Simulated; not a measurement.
**Run report: WH₂Cl₂OF₃, geometry relaxation (part 1 of 2)**

System: WH₂Cl₂OF₃, multiplicity 2.
Method: UKS PBE/def2-SVP.

The run did not end well. The input holds or restrains some coordinates. It belongs to a series of runs on one base structure; here: pulled along the bonds that form and break, towards end A.

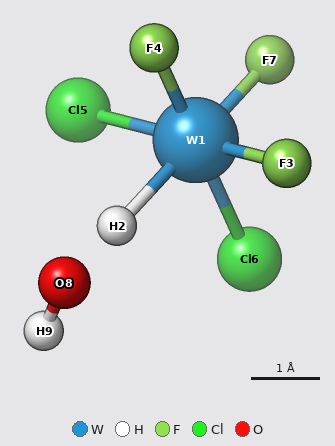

The structure as given in the input (ball-and-stick view, seen at an oblique angle; atoms are numbered from 1 in the order of the input). Sticks mark near contacts. Bond lengths as drawn: Cl–W 2.39 Å, F–W 1.85 Å, H–O 1.01 Å and H–W 1.97 Å.

## Input file
```yaml
crystal:
  periodic: [false, false, false]
  atoms:
    - { symbol: W, position_ang: [0.0, 0.0, 0.0] }
    - { symbol: H, position_ang: [0.0, 0.0, 1.97] }
    - { symbol: F, position_ang: [1.85, 0.0, 0.0] }
    - { symbol: F, position_ang: [0.0, 1.85, 0.0] }
    - { symbol: Cl, position_ang: [-2.39, 0.0, 0.0] }
    - { symbol: Cl, position_ang: [0.0, -2.39, 0.0] }
    - { symbol: F, position_ang: [0.0, 0.0, -1.85] }
    - { symbol: O, position_ang: [0.0, 0.0, 3.28] }
    - { symbol: H, position_ang: [-0.5144, -0.8011, 3.6171] }
magnetization:
  spin_polarized: true
  initial_magnetization: 1
basis:
  gaussian: { orbitals: def2-SVP }
hamiltonian:
  xc: pbe
relax:
  f_tol: 0.15
  max_steps: 25
  restrain:
    - { distance: [1, 7], at: 2.21, k: 30.0 }
    - { distance: [0, 1], at: 1.72, k: 30.0 }
```

Hardware: 4 threads of Arm Neoverse V1, 24 GiB of memory available, shared host.

Launched with:
```bash
dft run input.yaml --threads 4 --pin off --max-ram 5120MiB --backend cpu --events-out ev --progress --plain --runs-dir out
```

## Output
```
The last accepted step is kept in [file] (removed where the run ends without a failure and the disk answers)
Engine: dft, aarch64-unknown-linux-gnu
Functional definition: PBE
  parameter kappa = 0.804
  parameter beta = 0.06672455060314922
  exchange = pbe_x(kappa = kappa, mu = beta*pi^2/3)
  correlation = pbe_c(beta = beta)
1400 factors; their error is unknown
mean field evaluation 1: about -37053.7587 eV, gradient 6.3e1 eV
mean field evaluation 2: about -36638.7310 eV, gradient 2.2e2 eV
mean field evaluation 4: about -36999.3358 eV, gradient 1.1e2 eV
mean field evaluation 8: about -37069.6281 eV, gradient 7.7e-1 eV
mean field evaluation 16: about -37069.7308 eV, gradient 2.0e-3 eV
mean field evaluation 32: about -37068.6693 eV, gradient 9.4e0 eV
mean field evaluation 64: about -37069.7137 eV, gradient 1.5e-3 eV
mean field evaluation 96: about -37069.6071 eV, gradient 5.4e-1 eV
mean field evaluation 128: about -37069.6029 eV, gradient 3.9e0 eV
mean field -37069.73075075 eV, -1362.2874783239 hartree, gradient 2.0e-6 eV, S^2 0.753550; 10 other end points of the search recorded, 0 dependent functions left out
the calculation of the forces begins
reference -37069.73082136 eV, -1362.2874809188 hartree; 43, 42 occupied and 91, 92 virtual orbitals, 1400 factors
relax step   1: F+E_penalty+E_count = -37069.73075075 eV  Δ(F+E_penalty+E_count) = +0.000e0 eV  max|allowed force component| = 4.190e0 eV/Å  E_restraint = 13.08750000 eV  max|allowed force component, restraints' pulls added| = 3.031e1 eV/Å  Δτ_max = 0.0000 Å  (753 SCF iters, accepted)
  distance H 1 - O 7 = 1.3100 Å
  distance W 0 - H 1 = 1.9700 Å
these checks for a lower state are left out or cut short: starts, cluster_reference, orbital_swaps, neighbouring_geometries, increment
1400 factors; their error is unknown
mean field evaluation 160: about -37069.2529 eV, gradient 1.7e-5 eV
mean field -37069.25293664 eV, -1362.2699189793 hartree, gradient 1.7e-5 eV, S^2 0.780460; 1 other end points of the search recorded, 0 dependent functions left out
[... from here on the field's lines of each further geometry are left out, up to the last ...]
relax step   2: F+E_penalty+E_count = -37069.25293664 eV  Δ(F+E_penalty+E_count) = +4.778e-1 eV  max|allowed force component| = 1.534e0 eV/Å  E_restraint = 4.47297936 eV  max|allowed force component, restraints' pulls added| = 1.692e1 eV/Å  Δτ_max = 0.1947 Å  (90 SCF iters, accepted)
relax step   3: F+E_penalty+E_count = -37069.06171625 eV  Δ(F+E_penalty+E_count) = +1.912e-1 eV  max|allowed force component| = 2.247e0 eV/Å  E_restraint = 0.62964351 eV  max|allowed force component, restraints' pulls added| = 5.368e0 eV/Å  Δτ_max = 0.1948 Å  (67 SCF iters, accepted)
relax step   4: F+E_penalty+E_count = -37069.14430529 eV  Δ(F+E_penalty+E_count) = -8.259e-2 eV  max|allowed force component| = 1.577e0 eV/Å  E_restraint = 0.19784154 eV  max|allowed force component, restraints' pulls added| = 2.937e0 eV/Å  Δτ_max = 0.2000 Å  (66 SCF iters, accepted)
relax step   5: F+E_penalty+E_count = -37069.17829792 eV  Δ(F+E_penalty+E_count) = -3.399e-2 eV  max|allowed force component| = 1.275e0 eV/Å  E_restraint = 0.03102503 eV  max|allowed force component, restraints' pulls added| = 1.198e0 eV/Å  Δτ_max = 0.1797 Å  (82 SCF iters, accepted)
relax step   6: F+E_penalty+E_count = -37069.16394256 eV  Δ(F+E_penalty+E_count) = +1.436e-2 eV  max|allowed force component| = 1.404e0 eV/Å  E_restraint = 0.05687515 eV  max|allowed force component, restraints' pulls added| = 2.105e0 eV/Å  Δτ_max = 0.1901 Å  (117 SCF iters, rejected (line search))
relax step   7: F+E_penalty+E_count = -37069.21502813 eV  Δ(F+E_penalty+E_count) = -3.673e-2 eV  max|allowed force component| = 9.243e-1 eV/Å  E_restraint = 0.01056922 eV  max|allowed force component, restraints' pulls added| = 8.481e-1 eV/Å  Δτ_max = 0.0951 Å  (75 SCF iters, accepted)
relax step   8: F+E_penalty+E_count = -37069.23957803 eV  Δ(F+E_penalty+E_count) = -2.455e-2 eV  max|allowed force component| = 6.653e-1 eV/Å  E_restraint = 0.00321716 eV  max|allowed force component, restraints' pulls added| = 3.148e-1 eV/Å  Δτ_max = 0.1000 Å  (73 SCF iters, accepted)
relax step   9: F+E_penalty+E_count = -37069.26983744 eV  Δ(F+E_penalty+E_count) = -3.026e-2 eV  max|allowed force component| = 5.163e-1 eV/Å  E_restraint = 0.00406745 eV  max|allowed force component, restraints' pulls added| = 3.371e-1 eV/Å  Δτ_max = 0.1256 Å  (70 SCF iters, accepted)
relax step  10: F+E_penalty+E_count = -37069.29106968 eV  Δ(F+E_penalty+E_count) = -2.123e-2 eV  max|allowed force component| = 5.398e-1 eV/Å  E_restraint = 0.00588468 eV  max|allowed force component, restraints' pulls added| = 4.100e-1 eV/Å  Δτ_max = 0.0836 Å  (117 SCF iters, accepted)
relax step  11: F+E_penalty+E_count = -37069.30867040 eV  Δ(F+E_penalty+E_count) = -1.760e-2 eV  max|allowed force component| = 7.339e-1 eV/Å  E_restraint = 0.00798496 eV  max|allowed force component, restraints' pulls added| = 7.339e-1 eV/Å  Δτ_max = 0.1941 Å  (135 SCF iters, accepted)
relax step  12: F+E_penalty+E_count = -37069.35030238 eV  Δ(F+E_penalty+E_count) = -4.163e-2 eV  max|allowed force component| = 3.464e-1 eV/Å  E_restraint = 0.00188199 eV  max|allowed force component, restraints' pulls added| = 4.130e-1 eV/Å  Δτ_max = 0.1999 Å  (117 SCF iters, accepted)
relax step  13: F+E_penalty+E_count = -37069.38164796 eV  Δ(F+E_penalty+E_count) = -3.135e-2 eV  max|allowed force component| = 9.573e-1 eV/Å  E_restraint = 0.03018099 eV  max|allowed force component, restraints' pulls added| = 1.555e0 eV/Å  Δτ_max = 0.1924 Å  (73 SCF iters, accepted)
relax step  14: F+E_penalty+E_count = -37069.39063496 eV  Δ(F+E_penalty+E_count) = -8.987e-3 eV  max|allowed force component| = 1.291e0 eV/Å  E_restraint = 0.00714462 eV  max|allowed force component, restraints' pulls added| = 1.125e0 eV/Å  Δτ_max = 0.1439 Å  (106 SCF iters, accepted)
relax step  15: F+E_penalty+E_count = -37069.47775181 eV  Δ(F+E_penalty+E_count) = -8.712e-2 eV  max|allowed force component| = 5.945e-1 eV/Å  E_restraint = 0.00109037 eV  max|allowed force component, restraints' pulls added| = 5.699e-1 eV/Å  Δτ_max = 0.1983 Å  (77 SCF iters, accepted)
relax step  16: F+E_penalty+E_count = -37069.53038859 eV  Δ(F+E_penalty+E_count) = -5.264e-2 eV  max|allowed force component| = 8.016e-1 eV/Å  E_restraint = 0.03214539 eV  max|allowed force component, restraints' pulls added| = 1.829e0 eV/Å  Δτ_max = 0.1952 Å  (74 SCF iters, accepted)
relax step  17: F+E_penalty+E_count = -37069.67683553 eV  Δ(F+E_penalty+E_count) = -1.464e-1 eV  max|allowed force component| = 9.538e-1 eV/Å  E_restraint = 0.00022363 eV  max|allowed force component, restraints' pulls added| = 1.000e0 eV/Å  Δτ_max = 0.1923 Å  (58 SCF iters, accepted)
relax step  18: F+E_penalty+E_count = -37070.02658169 eV  Δ(F+E_penalty+E_count) = -3.497e-1 eV  max|allowed force component| = 1.836e0 eV/Å  E_restraint = 0.00568764 eV  max|allowed force component, restraints' pulls added| = 1.454e0 eV/Å  Δτ_max = 0.1936 Å  (50 SCF iters, accepted)
relax step  19: F+E_penalty+E_count = -37070.54612911 eV  Δ(F+E_penalty+E_count) = -5.195e-1 eV  max|allowed force component| = 1.734e0 eV/Å  E_restraint = 0.01726911 eV  max|allowed force component, restraints' pulls added| = 1.784e0 eV/Å  Δτ_max = 0.1953 Å  (46 SCF iters, accepted)
relax step  20: F+E_penalty+E_count = -37071.01937778 eV  Δ(F+E_penalty+E_count) = -4.732e-1 eV  max|allowed force component| = 1.460e0 eV/Å  E_restraint = 0.02786822 eV  max|allowed force component, restraints' pulls added| = 1.277e0 eV/Å  Δτ_max = 0.1951 Å  (46 SCF iters, accepted)
relax step  21: F+E_penalty+E_count = -37071.15526988 eV  Δ(F+E_penalty+E_count) = -1.359e-1 eV  max|allowed force component| = 4.127e0 eV/Å  E_restraint = 0.09539533 eV  max|allowed force component, restraints' pulls added| = 3.827e0 eV/Å  Δτ_max = 0.1943 Å  (46 SCF iters, accepted)
relax step  22: F+E_penalty+E_count = -37071.44137109 eV  Δ(F+E_penalty+E_count) = -2.861e-1 eV  max|allowed force component| = 2.069e0 eV/Å  E_restraint = 0.01746766 eV  max|allowed force component, restraints' pulls added| = 1.739e0 eV/Å  Δτ_max = 0.1916 Å  (46 SCF iters, accepted)
relax step  23: F+E_penalty+E_count = -37071.55172043 eV  Δ(F+E_penalty+E_count) = -1.103e-1 eV  max|allowed force component| = 1.838e0 eV/Å  E_restraint = 0.02611401 eV  max|allowed force component, restraints' pulls added| = 7.199e-1 eV/Å  Δτ_max = 0.1936 Å  (48 SCF iters, accepted)
the calculation of the forces begins
reference -37071.67730174 eV, -1362.3590127537 hartree; 43, 42 occupied and 91, 92 virtual orbitals, 1400 factors
relax step  24: F+E_penalty+E_count = -37071.67723110 eV  Δ(F+E_penalty+E_count) = -1.255e-1 eV  max|allowed force component| = 1.610e0 eV/Å  E_restraint = 0.05226230 eV  max|allowed force component, restraints' pulls added| = 8.848e-1 eV/Å  Δτ_max = 0.1950 Å  (43 SCF iters, accepted)
  distance H 1 - O 7 = 2.2181 Å
  distance W 0 - H 1 = 1.7785 Å
these checks for a lower state are left out or cut short: starts, cluster_reference, orbital_swaps, neighbouring_geometries, increment
1400 factors; their error is unknown
mean field -37071.70404529 eV, -1362.3599955610 hartree, gradient 1.8e-5 eV, S^2 0.751832; 0 other end points of the search recorded, 0 dependent functions left out
the calculation of the forces begins
reference -37071.70411595 eV, -1362.3599981577 hartree; 43, 42 occupied and 91, 92 virtual orbitals, 1400 factors
relax step  25: F+E_penalty+E_count = -37071.70404529 eV  Δ(F+E_penalty+E_count) = -2.681e-2 eV  max|allowed force component| = 1.831e0 eV/Å  E_restraint = 0.04382059 eV  max|allowed force component, restraints' pulls added| = 3.554e-1 eV/Å  Δτ_max = 0.0749 Å  (42 SCF iters, accepted)
  distance H 1 - O 7 = 2.2049 Å
  distance W 0 - H 1 = 1.7738 Å
```

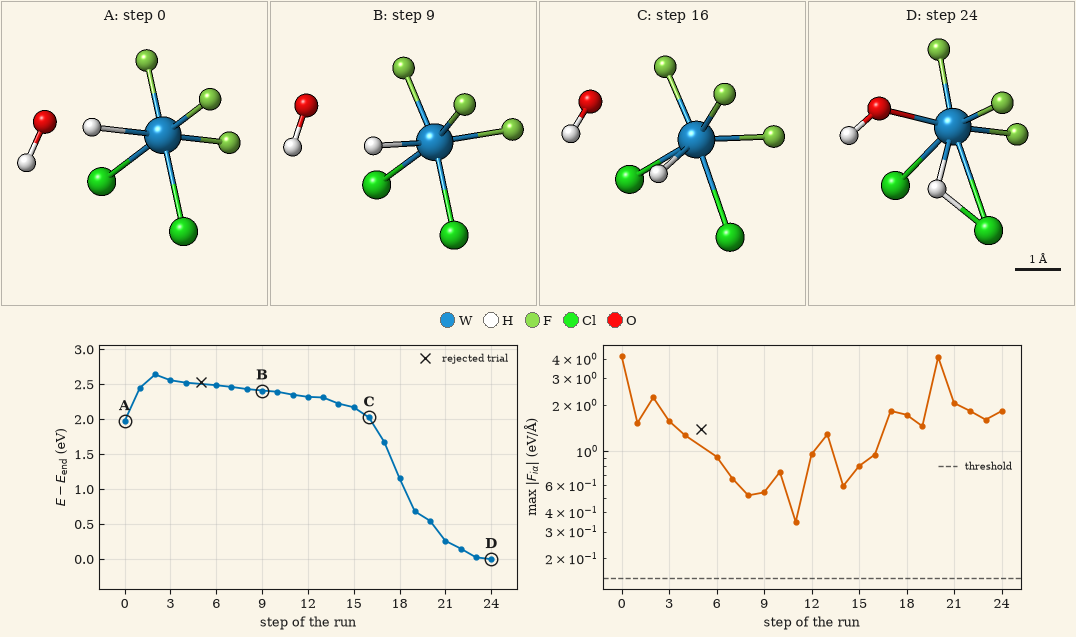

Frames of the restrained relaxation (ball-and-stick view, seen at a tilt) above the curves, on which the letters mark them (the first geometry is step 0 here and step 1 in the log).

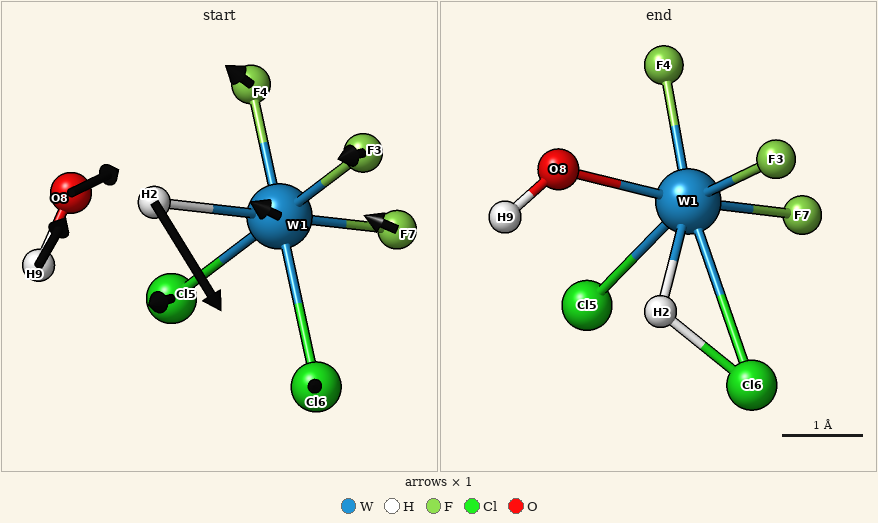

Before (left) and after (right) the restrained relaxation, at one scale (ball-and-stick view, seen at a tilt). The black arrows give the displacements, at true length. The relaxation stopped without meeting its thresholds, so the last structure isn't shown to be converged. After 24 geometry steps the energy has fallen by 1.973 eV. The largest force component goes from 4.2 to 1.8 eV/Å. The line search rejected the trial step at point 5 (counted from 0) and went back. The atom that moves furthest after the best rigid fit is H2 (1.62 Å). Largest moves by element: H 1.62 Å, O 1.06 Å, Cl 0.53 Å, F 0.47 Å, W 0.46 Å. Distances before and after: H2–Cl6 3.097 → 1.479 Å, W1–O8 3.280 → 1.936 Å, W1–Cl6 2.390 → 2.621 Å, W1–H2 1.970 → 1.774 Å. New bonds form: H2–Cl6 (3.10 → 1.48 Å), W1–O8 (3.28 → 1.94 Å). Among the angles that change: H2–W1–F4 90.0° → 154.0°, H2–W1–F7 180.0° → 117.6°, H2–W1–Cl6 90.0° → 32.6°. (Atoms are counted from 1 in the order of the input.)

Cost: the PBE/def2-SVP relaxation behind this (9 atoms in its input) lasted 3.6 min of wall time on 4 threads of Arm Neoverse V1. The machine was shared with other jobs. The program was a development build.
